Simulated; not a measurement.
# Single-point calculation of CdS

- system: CdS (4 atoms in the cell)
- method: DFT, PBE, all-electron PAW with datasets made for the crystal, scalar-relativistic, no spin polarisation

It belongs to a series of runs on one base structure; here: volume scaled by 1, crystal datasets.

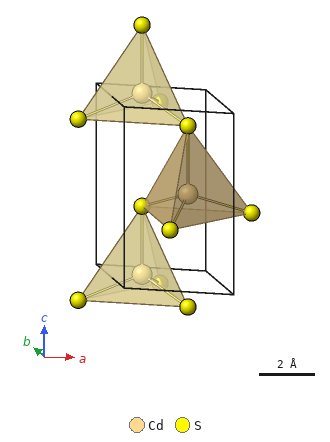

Figure 1. The structure (polyhedral view of the cell of the calculation, seen slightly off an axis; polyhedra are completed across the faces of the cell).

## Results in brief

```json
{"quantity": "outcome", "value": "converged"}
{"quantity": "space group (tolerance 0.01 Å)", "value": "P6₃mc (186)"}
{"quantity": "electrons in bands (core shells apart)", "value": "36"}
{"quantity": "free energy", "value": "−326198.8642 eV"}
{"quantity": "Fermi energy", "value": "7.745 eV"}
{"quantity": "pressure", "value": "0.02 GPa"}
{"quantity": "largest force (length of the vector)", "value": "0.003 eV/Å"}
{"quantity": "hardware", "value": "1 thread of Intel Xeon (Sapphire Rapids), 64 GiB of memory available, shared host"}
{"quantity": "wall time", "value": "16 s"}
{"quantity": "peak memory", "value": "0.75 GiB"}
```

## The input
```yaml
crystal:
  lattice:
    - [4.195985466, 0.0, 0.0]
    - [-2.097992733, 3.6338300075, 0.0]
    - [0.0, 0.0, 6.8307176884]
  atoms:
    - { symbol: Cd, position: [0.3333333333, 0.6666666667, -0.0002061996] }
    - { symbol: Cd, position: [0.6666666667, 0.3333333333, 0.4997938004] }
    - { symbol: S, position: [0.3333333333, 0.6666666667, 0.3762061996] }
    - { symbol: S, position: [0.6666666667, 0.3333333333, 0.8762061996] }
kpoints:
  mp_grid: { grid: [10, 10, 5] }
scf:
  occupations: { method: fermi_dirac, width: 0.1 }
hamiltonian:
  xc: pbe
  pseudopotentials: { kind: all_electron, datasets: crystal }
output:
  forces: true
  stress: true
  eigenvalues: true
```

Launch command:
```bash
dft run input.yaml --threads 1 --pin off --max-ram 3072MiB --backend cpu --events-out ev --progress --plain --runs-dir out
```

## Output
```
hamiltonian.pseudopotentials.datasets: crystal makes datasets for this crystal and solves the spheres of its atoms anew in each pass: cutoff 240.0 eV, the density's 960.0 eV; recipe c03ca680b8d5.33, for an error of 0.50 meV an atom under PBE, 2.0 meV for the cell; an energy difference from a run of another recipe may be off by several times the error for the cell, under r2SCAN by more, where some 0.1 meV an atom stays at smaller errors; S in spheres of 1.185 Å, 6 of its electrons in bands; Cd in spheres of 1.376 Å, 12 of its electrons in bands, 8 on its site; only band paths and densities of states list, in semicore columns, the levels of the semicore shells that are solved separately: 4s of Cd, 4p of Cd
Engine: dft, x86_64-unknown-linux-gnu
Pseudopotentials: kind: all_electron
Pseudopotential: Cd, paw, valence charge 20, recommended cutoff 240 eV (normal), crystal/all_electron/pbe/scalar/gaussian/Cd, Koelling and Harmon's equation, gaussian nucleus
Pseudopotential: S, paw, valence charge 6, recommended cutoff 240 eV (normal), crystal/all_electron/pbe/scalar/gaussian/S, Koelling and Harmon's equation, gaussian nucleus
Functional definition: PBE
  parameter kappa = 0.804
  parameter beta = 0.06672455060314922
  exchange = pbe_x(kappa = kappa, mu = beta*pi^2/3)
  correlation = pbe_c(beta = beta)
Crystal: 4 atoms, lattice volume = 104.151 Å³
Basis set: ecut = 240 eV, 881 PW (Γ), exchange–correlation on 48×48×72 points (8 copies of the dense FFT grid, shifted against one another)
Bands: 22, of which v1, the nominal top of the filled ones, is band 18 counted from 1 (17 counted from 0)
Symmetry: 12 space group operations
Space group: P63mc (ITA 186), of the structure as read, at distance tolerance 4.7e-5 Å
k-points: 42 of 500 (time reversal used)
Non-local potential: Cd, projectors of the file, l = 0: 1, l = 1: 1, l = 2: 2
Non-local potential: S, projectors of the file, l = 0: 1, l = 1: 1, l = 2: 2
PAW form: soft (Blöchl's): semilocal exchange-correlation on the pseudo side does not see the compensation charge
PAW one-centre angular grid: Cd, 590 points (default); XC on its mesh's 1869 points in the sphere
PAW one-centre angular grid: S, 110 points (default); XC on its mesh's 1939 points in the sphere
Initial density: superposition of atomic densities (neutral atoms: chi_scale 0, normalization atom)
Initial wavefunctions: pseudopotential atomic-orbital guess
Functional: x = pbe(κ = 0.804, μ = 0.2195149727645171), c = pbe(β = 0.06672455060314922)
iter 1 solved again at ethr=9.34e-3 eV; its pass at ethr=1.00e-1 eV (dr2=3.36e0 eV) is discarded
SCF iter   1: F=—  HF=-326199.906015 eV  |F-HF|=—  |Δ(HF+E_count)|=         —  Δρ=3.94e-2  dr2=3.43e0  ethr=9.34e-3  ⟨swp⟩=2.8  Hψ=4638  notcnv=0
preconditioner: auto → Resta (q_TF=auto, 2.286 Å⁻¹)  ε∞=5.5  [insulator: Δε(μ)=1.710 eV  Ē_g=10.285 eV  σ=0.100 eV  W_gap=1.00  n_scr=22 (ndim 8)  ℏωp=21.8 eV  f_vac=0.026  D(μ)=0.00/eV (n_scr^D=0)  ε∞_Penn≈5.5]
SCF iter   2: F=—  HF=-326198.981268 eV  |F-HF|=—  |Δ(HF+E_count)|=   9.25e-1  Δρ=1.82e-2  dr2=5.58e-1  ethr=9.34e-3  ⟨swp⟩=3.0  Hψ=2080  notcnv=0
iter 3 solved again at ethr=1.11e-4 eV; its pass at ethr=1.55e-3 eV (dr2=4.01e-2 eV) is discarded
SCF iter   3: F=—  HF=-326198.853317 eV  |F-HF|=—  |Δ(HF+E_count)|=   1.28e-1  Δρ=6.52e-3  dr2=4.01e-2  ethr=1.11e-4  ⟨swp⟩=2.0  Hψ=4296  notcnv=0  defer=2
SCF iter   4: F=—  HF=-326198.862819 eV  |F-HF|=—  |Δ(HF+E_count)|=   9.50e-3  Δρ=2.78e-3  dr2=7.13e-3  ethr=1.11e-4  ⟨swp⟩=3.0  Hψ=2183  notcnv=0
SCF iter   5: F=—  HF=-326198.863195 eV  |F-HF|=—  |Δ(HF+E_count)|=   3.76e-4  Δρ=7.29e-4  dr2=7.55e-4  ethr=1.98e-5  ⟨swp⟩=3.0  Hψ=2227  notcnv=0
SCF iter   6: F=—  HF=-326198.863757 eV  |F-HF|=—  |Δ(HF+E_count)|=   5.62e-4  Δρ=3.87e-4  dr2=2.52e-4  ethr=2.10e-6  ⟨swp⟩=2.6  Hψ=2036  notcnv=0
SCF iter   7: F=—  HF=-326198.864114 eV  |F-HF|=—  |Δ(HF+E_count)|=   3.57e-4  Δρ=1.10e-4  dr2=1.52e-5  ethr=7.01e-7  ⟨swp⟩=3.0  Hψ=1987  notcnv=0
SCF iter   8: F=—  HF=-326198.864188 eV  |F-HF|=—  |Δ(HF+E_count)|=   7.45e-5  Δρ=3.71e-5  dr2=2.18e-6  ethr=4.23e-8  ⟨swp⟩=3.1  Hψ=2291  notcnv=0
SCF iter   9: F=-326198.864191 eV  HF=-326198.864191 eV  |F-HF|=1.52e-7  |Δ(HF+E_count)|=   3.19e-6  Δρ=7.27e-6  dr2=8.05e-8  ethr=6.07e-9  ⟨swp⟩=3.0  Hψ=2203  notcnv=0
SCF 1 converged in 9 iterations: F = -326198.864187 eV  dr2 = 8.05e-8
  Residual-converged pass: ⟨swp⟩=4.1  Hψ=2869  notcnv=0  max |occ|·‖R‖ = 6.6e-6 eV (tolerance 6.7e-6 eV)  dr2=8.33e-8  dr2_onsite=3.98e-8  max |Δocc| = 8.8e-9
  greatest PAW one-centre occupation: 0.965 electrons in one spin orbital (limit 2), on the Cd atom at site 1 (counted from 0), in its partial waves of l = 2
SCF converged after 9 iterations
Free energy (F): -326198.864187 eV
Harris-Foulkes:  -326198.864187 eV  (|F-HF|=1.52e-7)
Internal energy: -326198.864087 eV  (E = F + TS)
E sigma→0 (E₀):  -326198.864137 eV
Entropy (-TS):   -0.000100 eV (-0.025 meV/atom)
Past the cutoff: the bands carry plane waves up to 1.75 times it, of which those up to 1.5 times it add -0.000429 eV an atom, each by itself; the spheres take 0.000464 eV an atom off the energy for waves past 1.75 times it
By the cutoff:   a pressure is off by up to 0.008 GPa (1.2 times the spheres' own share and the shells' term, over an atom's volume, and 0.004 GPa: a bound that held against runs at twice the plane waves)
Past the cutoffs: a stress includes 0.0021 GPa for waves and charges beyond them, in addition to the slope of what the spheres take
In the spheres:  the bands' charges fall short by 6.9e-6 e at most (sound up to 1e-3), those of shells solved beside the bands by 1.1e-7 e (sound up to 5e-4)
Fermi energy:    7.745421 eV
--- Per-component energies (eV) ---
  E_band       = 39.469368
  E_kinetic    = 423.616106
  E_local      = -7068.460067  (includes V_loc(G=0)·N_el)
  E_nonlocal   = 616.196438
  E_hartree    = 3428.534508
  E_xc         = -225.888664
  E_vxc        = -284.793593  (∫ρ·V_xc dr)
  E_paw        = -330984.900474  (= ΣΔE_a)
  E_vpaw       = -13434.690034  (= ΣTr[D̂ρ^β])
  E_ewald      = -5318.515932
  E_smearing   = -0.000100  (= −TS)
  E_closure    = 12930.553998  (closes the sum)
  Σ components = -326198.864187   (vs F -326198.864187, Δ=0.00e0)
  The terms above E_closure are by the made datasets' own strengths, without shells solved beside the bands.
--- Forces (eV/Å), atoms counted from 1 ---
  atom   1  Cd    -0.00000000     0.00000000    -0.00253350
  atom   2  Cd     0.00000000    -0.00000000    -0.00253350
  atom   3  S     -0.00000000     0.00000000     0.00251331
  atom   4  S     -0.00000000    -0.00000000     0.00251331
  max |Σ_I F_I| component: 4.04e-5 eV/Å
--- Stress (GPa, compression-positive) ---
        0.023751       0.000000       0.000000
        0.000000       0.023751      -0.000000
        0.000000       0.000000       0.020568
  P = ⅓ Tr σ = 0.0227 GPa (0.227 kbar)
  It holds what live shells' own plane waves past their cutoff add
--- Band table (eV; the first three rows and the last of 42) ---
  k-point 0: bands = ["-5.0413", "-4.6520", "-0.5024", "-0.4961", "-0.4961", "-0.4215", "-0.4215", "-0.1319", "-0.1319", "-0.0523", "-0.0523", "0.2552", "2.9463", "6.3503", "6.3503", "7.0024", "7.0425", "7.0425", "8.1540", "9.7823"]
  k-point 1: bands = ["-5.0033", "-4.6877", "-0.4909", "-0.4909", "-0.4743", "-0.4306", "-0.4306", "-0.1226", "-0.1226", "-0.0582", "-0.0582", "0.0995", "3.3097", "6.2955", "6.4126", "6.4126", "6.9723", "6.9723", "8.8088", "9.8282"]
  k-point 2: bands = ["-4.9041", "-4.7831", "-0.4754", "-0.4754", "-0.4524", "-0.4524", "-0.3742", "-0.1739", "-0.1000", "-0.1000", "-0.0754", "-0.0754", "4.1673", "5.2210", "6.5793", "6.5793", "6.7929", "6.7929", "9.5881", "9.8744"]
  k-point 41: bands = ["-4.5739", "-4.5594", "-0.3561", "-0.3379", "-0.3229", "-0.2859", "-0.1401", "-0.1380", "-0.1017", "-0.0991", "0.3551", "0.3918", "3.2485", "3.3178", "4.6825", "5.0786", "5.8647", "6.0223", "11.2977", "11.4565"]
```
